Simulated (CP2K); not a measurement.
**Si2NH5O: GFN0-xTB**

What is the energy difference between two shapes of Si2NH5O at GFN0-xTB? 

The results are computed with CP2K 2026.2.

4 further runs of the same task are left out: 4 set aside as unsound or not needed.

## 1. The system as given

Si2NH5O has 9 atoms, charge 0, and is taken as a singlet. Geometry: relaxed at GFN2-xTB.

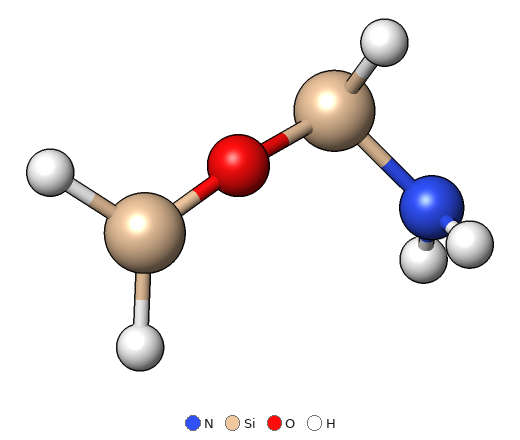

Viewed from a chosen angle; nitrogen blue, silicon light orange, oxygen red, hydrogen white.

## 2. Energy and gradient at GFN0-xTB

molecule.xyz

```xyz
9

N     -1.218620     1.429010    -0.738960
Si    -0.369170     1.132390     0.734810
O      0.565660    -0.320460     0.544160
Si     1.017930    -1.798810     0.379300
H     -2.135750     1.042140    -0.887060
H     -0.716510     1.470730    -1.615890
H      0.786880     2.030420     0.643110
H      0.276270    -2.645540    -0.528860
H      1.793300    -2.339880     1.469400
```

qs.inp

```
&global
    project_name qs
    run_type ENERGY_FORCE
    print_level MEDIUM
&end global

&force_eval
    method QUICKSTEP
    &dft
        charge 0
        multiplicity 1
        ! Quickstep
        &qs
            method XTB
            eps_default 1.0E-10
            &xtb
                gfn_type 0
                check_atomic_charges F
            &end xtb
        &end qs
        &poisson
            periodic NONE
            poisson_solver ANALYTIC
        &end poisson
        ! self-consistent field
        &scf
            scf_guess ATOMIC
            eps_scf 1.0E-07
            max_scf 150
            added_mos 8
            &diagonalization
                algorithm STANDARD
            &end diagonalization
            &mixing
                method DIRECT_P_MIXING
                alpha 0.4
            &end mixing
            &smear ON
                method FERMI_DIRAC
                electronic_temperature [K] 300
            &end smear
        &end scf
        ! extra output
        &print
            &moments
                periodic F
                reference COM
                max_moment 1
            &end moments
            &mo ON
                energies T
                occupation_numbers T
                ndigits 6
                &each
                    qs_scf 0
                &end each
                add_last NUMERIC
            &end mo
            &hirshfeld OFF
            &end hirshfeld
        &end print
    &end dft
    &subsys
        &cell
            abc [angstrom] 11.9 12.7 11.1
            periodic NONE
        &end cell
        &topology
            coord_file_name molecule.xyz
            coord_file_format XYZ
            &center_coordinates
            &end center_coordinates
        &end topology
    &end subsys
    &print
        &forces ON
        &end forces
    &end print
&end force_eval
```

Launch:

```sh
$ OMP_NUM_THREADS=1 cp2k.psmp -i qs.inp > qs.out 2>&1
```

Standard output:

```text
CP2K| version string:                                       CP2K version 2026.2
[...]
 GLOBAL| Method name                                                        CP2K
[...]
 GLOBAL| Run type                                                   ENERGY_FORCE
[...]
                             - Atoms:                                          9
[...]
                             - Spherical basis functions:                     36
[...]
 Number of electrons:                                                         24
[...]
  Fermi energy:                                                -0.31759863764935
[...]
 TB_DIPOLE| Moment [Debye]          3.88218722     -10.49943413       0.36638496
 TB_DIPOLE| Derivative [a.u.]       0.00000000       0.00000000       0.00000000
[...]
 ENERGY| Total FORCE_EVAL ( QS ) energy [hartree]            -12.509632370761965
 FORCES| Atomic forces [hartree/bohr]
 FORCES|   Atom     x               y               z               |f|
 FORCES|      1  2.50944021E-03  2.45712557E-03 -1.36498697E-03   3.76801614E-03
 FORCES|      2  1.59919797E-02 -8.91170425E-03  9.96551630E-03   2.08440256E-02
 FORCES|      3 -3.66560826E-03  6.60549331E-03 -4.66426963E-03   8.87832399E-03
 FORCES|      4 -9.84604889E-03  4.12416557E-03  5.53277724E-03   1.20235205E-02
 FORCES|      5 -3.84679427E-03 -1.28058947E-03  1.69481876E-03   4.39433115E-03
 FORCES|      6  5.09347510E-03 -2.84954679E-04 -4.53225795E-03   6.82393214E-03
 FORCES|      7 -1.11024546E-02 -5.92300286E-03 -3.75020172E-03   1.31305169E-02
 FORCES|      8  6.93132759E-03  2.80503329E-03  4.60035833E-03   8.77922609E-03
 FORCES|      9 -2.06531663E-03  4.08433517E-04 -7.48175437E-03   7.77232264E-03
 FORCES| Sum     1.69569220E-16  6.70036943E-17 -4.77048956E-17
 FORCES| Total atomic force                                       1.88464778E-16
[...]
```

Wall time 0.44 s (1 thread of Arm Neoverse N1, shared host); peak memory 0.14 GiB.

## 3. The distorted shape, same level

molecule.xyz

```xyz
9

N     -1.225256     1.423372    -0.712719
Si    -0.284914     1.117009     0.747954
O      0.554524    -0.403460     0.491750
Si     1.049525    -1.805091     0.390919
H     -2.122071     1.112699    -0.913066
H     -0.611993     1.452478    -1.642945
H      0.786468     2.042045     0.628162
H      0.230333    -2.592786    -0.577423
H      1.760343    -2.252203     1.459502
```

qs.inp

```
&GLOBAL
 PROJECT qs
 RUN_TYPE ENERGY_FORCE
 PRINT_LEVEL MEDIUM
&END
&FORCE_EVAL
 METHOD QUICKSTEP
 &DFT
  CHARGE 0
  MULTIPLICITY 1
  &QS
   METHOD XTB
   EPS_DEFAULT 1.0E-10
   &XTB
    GFN_TYPE 0
    CHECK_ATOMIC_CHARGES F
   &END
  &END
  &POISSON
   PERIODIC NONE
   POISSON_SOLVER ANALYTIC
  &END
  &SCF
   SCF_GUESS ATOMIC
   EPS_SCF 1.0E-07
   MAX_SCF 150
   ADDED_MOS 8
   &DIAGONALIZATION
    ALGORITHM STANDARD
   &END
   &MIXING
    METHOD DIRECT_P_MIXING
    ALPHA 0.4
   &END
   &SMEAR ON
    METHOD FERMI_DIRAC
    ELECTRONIC_TEMPERATURE [K] 300
   &END
  &END
  &PRINT
   &MOMENTS
    PERIODIC F
    REFERENCE COM
    MAX_MOMENT 1
   &END
   &MO ON
    ENERGIES T
    OCCUPATION_NUMBERS T
    NDIGITS 6
    &EACH
     QS_SCF 0
    &END
    ADD_LAST NUMERIC
   &END
   &HIRSHFELD OFF
   &END
  &END
 &END
 &SUBSYS
  &CELL
   ABC [angstrom] 11.9 12.6 11.1
   PERIODIC NONE
  &END
  &TOPOLOGY
   COORD_FILE_NAME molecule.xyz
   COORD_FILE_FORMAT XYZ
   &CENTER_COORDINATES
   &END
  &END
 &END
 &PRINT
  &FORCES ON
  &END
 &END
&END
```

Launch:

```sh
$ OMP_NUM_THREADS=1 cp2k.psmp qs.inp > qs.out
```

Standard output:

```text
CP2K| version string:                                       CP2K version 2026.2
[...]
 GLOBAL| Method name                                                        CP2K
[...]
 GLOBAL| Run type                                                   ENERGY_FORCE
[...]
                             - Atoms:                                          9
[...]
                             - Spherical basis functions:                     36
[...]
 Number of electrons:                                                         24
[...]
  Fermi energy:                                                -0.31576593426921
[...]
 TB_DIPOLE| Moment [Debye]          4.55159703      -9.93101101       1.04349230
 TB_DIPOLE| Derivative [a.u.]       0.00000000       0.00000000       0.00000000
[...]
 ENERGY| Total FORCE_EVAL ( QS ) energy [hartree]            -12.496014546515513
 FORCES| Atomic forces [hartree/bohr]
 FORCES|   Atom     x               y               z               |f|
 FORCES|      1  7.18226006E-02  1.43538111E-02 -2.69735623E-02   7.80518476E-02
 FORCES|      2 -4.72015874E-03 -1.80729224E-02  1.07096257E-03   1.87098205E-02
 FORCES|      3 -1.87643432E-02  6.10128304E-02 -7.61021068E-04   6.38376472E-02
 FORCES|      4 -2.22639817E-02 -2.84996804E-02 -3.27020237E-02   4.87579636E-02
 FORCES|      5 -3.27573251E-02 -1.31012691E-02 -5.04993073E-03   3.56396885E-02
 FORCES|      6 -2.64460699E-02 -2.21550374E-03  3.80416758E-02   4.63839646E-02
 FORCES|      7  5.61058098E-04 -1.32702784E-03 -5.47430171E-03   5.66072154E-03
 FORCES|      8  1.54049952E-02  3.79417905E-03  1.30579509E-02   2.05479866E-02
 FORCES|      9  1.71632247E-02 -1.59444171E-02  1.87902503E-02   3.00312208E-02
 FORCES| Sum    -1.31838984E-16  1.14491749E-16 -8.32667268E-17
 FORCES| Total atomic force                                       1.93450837E-16
[...]
```

Wall time 0.44 s (1 thread of Arm Neoverse N1, shared host); peak memory 0.14 GiB.

## 4. Outcome

At GFN0-xTB:

| quantity | value |
| --- | --- |
| first shape: total energy | -12.50963 Eh |
| first shape: dipole moment (from atomic charges alone) | 11.20 D |
| first shape: HOMO energy | -9.18 eV |
| first shape: LUMO energy | -8.11 eV |
| first shape: HOMO–LUMO gap | 1.07 eV |
| first shape: dispersion energy | -7.53 kJ/mol |
| first shape: largest force on an atom | 1.072 eV/Å |
| distorted shape: total energy | -12.49601 Eh |
| distorted shape: dipole moment (from atomic charges alone) | 10.97 D |
| distorted shape: HOMO energy | -9.17 eV |
| distorted shape: LUMO energy | -8.02 eV |
| distorted shape: HOMO–LUMO gap | 1.15 eV |
| distorted shape: dispersion energy | -7.60 kJ/mol |
| distorted shape: largest force on an atom | 4.014 eV/Å |
| energy change with the atoms displaced | 0.371 eV |

With the atoms displaced the energy rises by 0.37 eV (35.8 kJ/mol). The first shape isn't relaxed at this level, so the change isn't measured from a minimum. The largest force (first shape) is 1.07 eV/Å: the shape isn't a stationary point for this species at this level. The dipole (first shape) comes from point charges on the atoms alone, without atomic dipoles, so it is partial. The dipole (distorted shape) comes from point charges on the atoms alone, without atomic dipoles, so it is partial.
